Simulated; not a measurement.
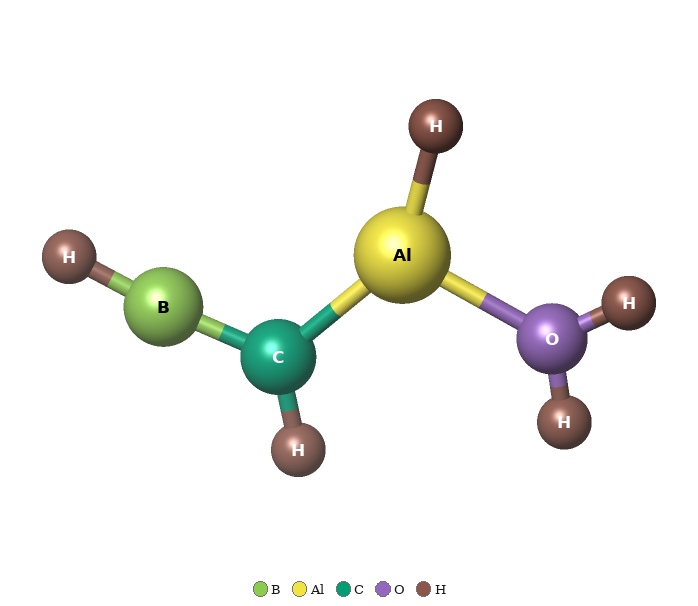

Ball-and-stick drawing of a structure. Every bond is drawn as one stick, whatever its order.

Charge +1, singlet. Computed geometry: PBE0-D4/def2-TZVP optimisation. No frequency run is at hand to confirm it as a minimum.

What is the molecular formula?

Answer. CH₅AlBO⁺, 9 atoms: 1 carbon, 5 hydrogen, 1 aluminium, 1 boron and 1 oxygen.

Count the bonded pairs by element.

Answer. 2 O–H, 1 C–Al, 1 C–H, 1 C–B, 1 Al–H, 1 B–H, 1 Al–O. Sticks follow a distance rule.

How many atoms are distinct by symmetry?

Answer. 9: 1 B, 1 Al, 1 C, 1 O, 1 H, 1 H, 1 H, 1 H, 1 H.

Run time: the PBE0-D4/def2-TZVP run behind this (9 atoms in its input) took 19 s on 2 threads of Arm Neoverse V2. The host was shared with other jobs. The program was a development build.
